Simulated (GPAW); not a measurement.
# Ballistic transport through a Fe chain with a Ni atom bridging one bond, from relaxation to T(E), part 3 of 3

How well does a Fe chain with a Ni atom bridging one bond conduct once its atoms have relaxed, and how much do cheaper levels lose?

GPAW 26.7.0; GPAW LCAO, PAW setups; relaxation of the junction within the symmetry of its start, lead ends held (the session's first sound run).

So far, conductance (G₀): step 3 (double-zeta polarised basis, PBE, GPAW) 1.60; step 4 (basis szp(dzp), PBE, GPAW) 1.68; step 5 (basis sz(dzp), PBE, GPAW) 1.70; step 6 (LDA) 1.62; step 7 (without the relaxation: geometry = "as built", PBE, GPAW) 1.07.

## (10) Potential alignment off

Without the shift, lead and junction are matched by their Fermi levels alone.

This step: GPAW LCAO, PAW setups; Landauer transmission from Green's functions with principal layers (ASE), zero bias (GPAW 26.7.0).

Input file run.py:

```python
import json
import numpy as np
from ase import Atoms
from ase.transport.calculators import TransportCalculator
from gpaw import GPAW, FermiDirac
from gpaw.lcao.tools import get_lcao_hamiltonian
from scipy.linalg import eigh

# The junction with lead layers at both ends, along the third cell vector
device = Atoms(
    ['Fe', 'Fe', 'Fe', 'Fe', 'Fe', 'Fe', 'Ni', 'Fe', 'Fe', 'Fe', 'Fe', 'Fe', 'Fe'],
    positions=[
        [4.50000, 4.50000, 1.13000],
        [4.50000, 4.50000, 3.39000],
        [4.50000, 4.50000, 5.65000],
        [4.50000, 4.50000, 7.91000],
        [4.50000, 4.50000, 10.17000],
        [3.49961, 4.50000, 12.36371],
        [5.25998, 4.50000, 13.66000],
        [3.49961, 4.50000, 14.95629],
        [4.50000, 4.50000, 17.15000],
        [4.50000, 4.50000, 19.41000],
        [4.50000, 4.50000, 21.67000],
        [4.50000, 4.50000, 23.93000],
        [4.50000, 4.50000, 26.19000]],
    cell=[[9.0, 0.0, 0.0], [0.0, 9.0, 0.0], [0.0, 0.0, 27.32]],
    pbc=True,
    magmoms=[3.0, 3.0, 3.0, 3.0, 3.0, 3.0, 1.0, 3.0, 3.0, 3.0, 3.0, 3.0, 3.0])

# One principal layer of the lead: the first 3 atoms of the device
lead = Atoms(
    ['Fe', 'Fe', 'Fe'],
    positions=[
        [4.50000, 4.50000, 1.13000],
        [4.50000, 4.50000, 3.39000],
        [4.50000, 4.50000, 5.65000]],
    cell=[[9.0, 0.0, 0.0], [0.0, 9.0, 0.0], [0.0, 0.0, 6.78]],
    pbc=True,
    magmoms=[3.0, 3.0, 3.0])

settings = dict(mode='lcao', basis='dzp', xc='PBE', h=0.18,
                occupations=FermiDirac(0.1), maxiter=250,
                mixer=dict(beta=0.05, nmaxold=8, weight=100.0),
                convergence=dict(density=0.0001))
energies = np.arange(-2, 2 + 1e-9, 0.025)
eta = 0.0001
n1, n2 = 1, 1
# k and -k transmit alike, so half of the mesh across the current serves
mesh = [(i, j) for i in range(n1) for j in range(n2) if (i, j) <= (-i % n1, -j % n2)]
weights = np.array([1 if (i, j) == (-i % n1, -j % n2) else 2 for i, j in mesh]) / (n1 * n2)

# [... helper functions left out ...]
fermi_lead = ground_state(lead, (1, 1, 17), 'lead.txt')
fermi_device = ground_state(device, (1, 1, 3), 'device.txt')
# [... loop over the mesh left out, but for ...]
        # Lead and device are aligned by their Fermi levels alone
        shift = 0.0
# [...]
kT = 8.617333e-5 * 300
bias = [0.1, 0.2, 0.5, 1.0, 1.5, 2.0]
# [... integrals and printing left out ...]
```

Command:

```bash
OMP_NUM_THREADS=1 OPENBLAS_NUM_THREADS=1 python run.py
```

The log of the run:

```text
basis functions: device 207, principal layer 45
Fermi level: lead -1.7343 eV, device -1.7660 eV; lead shifted by 0.0000 eV
largest coupling past the next layer 5.77e-05 eV, largest misfit of the first layer 0.133 eV
  E-E_F (eV)   T up        T down      [channel counts left out]
    -2.000    1.8755e+00  9.4246e-01
    -1.975    1.8100e+00  9.9259e-01
    -1.950    1.7516e+00  9.8964e-01
    -1.925    1.7133e+00  9.7377e-01
    -1.900    1.7546e+00  9.7256e-01
    -1.875    1.9860e+00  9.8539e-01
    -1.850    9.2830e-01  9.9657e-01
    -1.825    9.1118e-01  9.8778e-01
    -1.800    9.0205e-01  9.4563e-01
    -1.775    9.2722e-01  8.6498e-01
    -1.750    9.8926e-01  7.4879e-01
    -1.725    1.0658e+00  6.0629e-01
    -1.700    1.1397e+00  4.5101e-01
    -1.675    1.2032e+00  2.9909e-01
    -1.650    1.2509e+00  1.6718e-01
    -1.625    1.2557e+00  6.9311e-02
[...]
1.825    7.9276e-01  1.0589e+00
     1.850    7.7805e-01  1.0282e+00
     1.875    7.6116e-01  9.7842e-01
     1.900    7.4162e-01  8.9060e-01
     1.925    7.1884e-01  9.5532e-01
     1.950    6.9208e-01  9.8247e-01
     1.975    6.6039e-01  9.9416e-01
     2.000    6.2255e-01  9.9848e-01
conductance at 300 K: 1.6134 G0 a cell; thermopower 1.227 uV/K
current from the zero-bias T(E) at 0.1 V: 12.398 uA
current from the zero-bias T(E) at 0.2 V: 24.288 uA
current from the zero-bias T(E) at 0.5 V: 59.779 uA
current from the zero-bias T(E) at 1.0 V: 123.75 uA
current from the zero-bias T(E) at 1.5 V: 179.59 uA
current from the zero-bias T(E) at 2.0 V: 230.35 uA
```

Elapsed: 14 min, on 1 thread of Arm Neoverse N1, shared host; peak memory 1.6 GiB.

Numbers from this step:

* conductance: 1.613 G₀
* largest misfit of the first principal layer: 0.1326 eV
* shift that aligns the lead: 0 eV
* transmission at the Fermi level, spin up: 0.9401
* transmission at the Fermi level, spin down: 2.141

Each spin. Transmission, zone mean against energy, zero at the Fermi level:

| energy (eV) | T, spin up | T, spin down |
| --- | --- | --- |
| -2.000 | 1.88 | 0.942 |
| -1.875 | 1.99 | 0.985 |
| -1.800 | 0.902 | 0.946 |
| -1.625 | 1.26 | 0.0693 |
| -1.600 | 1.03 | 0.0136 |
| -1.400 | 1.17 | 0.421 |
| -1.375 | 1.17 | 0.479 |
| -1.200 | 0.717 | 0.721 |
| -1.000 | 0.831 | 1.14 |
| -0.800 | 0.942 | 0.907 |
| -0.600 | 0.977 | 1.40 |
| -0.400 | 0.990 | 2.03 |
| -0.300 | 0.992 | 2.26 |
| -0.200 | 0.987 | 2.41 |
| 0.000 | 0.940 | 2.14 |
| 0.175 | 0.973 | 1.57 |
| 0.200 | 0.973 | 1.88 |
| 0.375 | 0.968 | 2.99 |
| 0.400 | 0.967 | 2.89 |
| 0.600 | 0.958 | 2.61 |
| 0.800 | 0.947 | 1.43 |
| 1.000 | 0.935 | 2.37 |
| 1.100 | 0.929 | 2.58 |
| 1.200 | 0.921 | 2.19 |
| 1.400 | 0.902 | 1.45 |
| 1.600 | 0.870 | 1.10 |
| 1.800 | 0.806 | 1.08 |
| 2.000 | 0.623 | 0.998 |

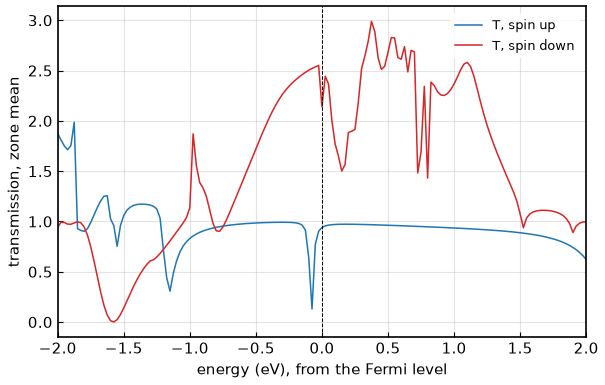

Transmission, zone mean, plotted against energy.

Not self-consistent under bias; the bias window is split evenly. Table of current through one cell, from the zero-bias transmission by bias:

| bias (V) | current through one cell, from the zero-bias transmission (μA) |
| --- | --- |
| 0.100 | 12.4 |
| 0.200 | 24.3 |
| 0.500 | 59.8 |
| 1.000 | 124 |
| 1.500 | 180 |
| 2.000 | 230 |

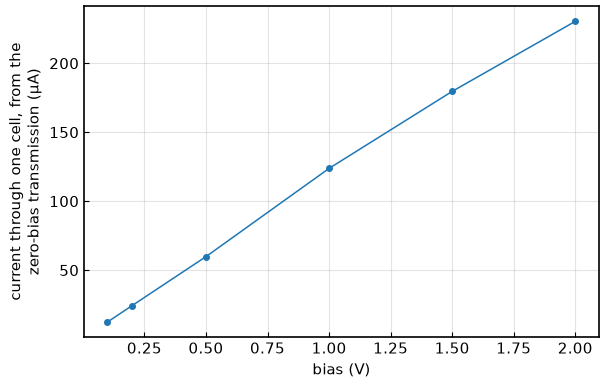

Current through one cell, from the zero-bias transmission against bias.

Transmission of the three most open eigenchannels against energy, zero at the Fermi level:

| energy (eV) | channel 1 up | channel 2 up | channel 3 up | channel 1 down | channel 2 down | channel 3 down |
| --- | --- | --- | --- | --- | --- | --- |
| -2.000 | 0.938 | 0.544 | 0.374 | 0.942 | 0 | 0 |
| -1.500 | 0.761 | 0.188 | 0.0805 | 0.140 | 0 | 0 |
| -1.000 | 0.831 | 1.1e-12 | 0 | 0.925 | 0.175 | 0.0372 |
| -0.500 | 0.985 | 0 | 0 | 0.703 | 0.506 | 0.452 |
| 0.000 | 0.940 | 0 | 0 | 0.823 | 0.770 | 0.520 |
| 0.500 | 0.962 | 0 | 0 | 0.817 | 0.603 | 0.509 |
| 1.000 | 0.935 | 0 | 0 | 0.883 | 0.658 | 0.494 |
| 1.500 | 0.888 | 0 | 0 | 0.675 | 0.214 | 0.0971 |
| 2.000 | 0.623 | 0 | 0 | 0.998 | 7.3e-11 | 6.8e-11 |

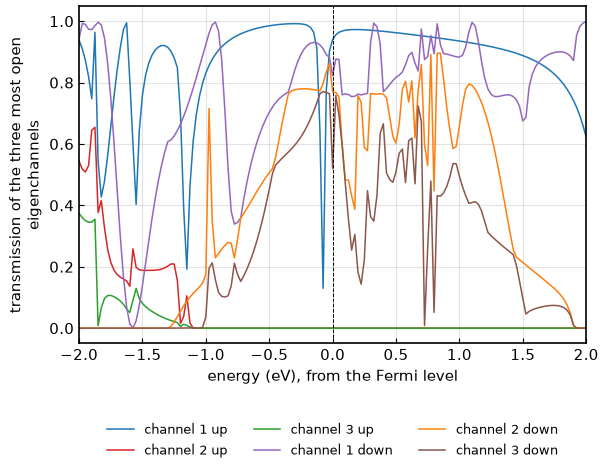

Transmission of the three most open eigenchannels against energy.

The conductance, 1.61 G₀, lies 0.9 % above that of the dzp run.

## (11) What came out

| Item | Value |
| --- | --- |
| conductance | 1.60 G₀ |
| transmission at the Fermi level, mean of the spins | 1.49 |

What this shows: In the dzp basis the junction conducts 1.60 G₀ at 300 K, with T = 1.49 as the mean of the two spins at the Fermi level; the sz basis reaches that conductance within 10 %. Relaxation moved atoms by up to 1.1 Å and took the conductance from 1.07 to 1.60 G₀, as a ratio a larger change than the step from dzp to the minimal basis. The current is spin polarised: -37 % at the Fermi level, counted as (up - down)/(up + down). Measured against the first run (dzp), the nearest curve is that of dzp-LDA (r.m.s. 0.40) and the farthest that of asbuilt (0.95). Over the compared runs wall time goes from 276 s (dzp-LDA) to 879 s (dzp), on a shared host. The leads kept an estimated spacing and the cell its length, so the junction may be under some tension or compression. The geometry comes from the orbital basis, which tends to overbind, and kept the symmetry of the start, so a structure of lower symmetry may lie lower. The moments started parallel, and no other order was tried; chains of Cr or Mn atoms, among others, may prefer antiparallel neighbours. An evenly spaced straight chain is an idealisation: free chains tend to dimerise, zigzag or, where a band edge lies near the Fermi level, turn magnetic. The currents use the zero-bias T(E) throughout, which holds only while the bias is small against the distance to the nearest feature. One magnetic start was tried; another order may lie lower. Within about eight thermal energies of the Fermi level ln T(E) bends sharply from one computed energy to the next, or the lead's channel count changes, so the thermal averages, above all the thermopower, rest on an interpolation that may be rough.

[Logs are printed without paths, hosts, clocks, repeated set-up lines and the standing remarks that a program may print on its own settings, such as how far it seeks lower states.]

[Hosts, paths, dates, database ids (printed as entryN), source tags and the programs' standing remarks are cut or masked in the printed files.]
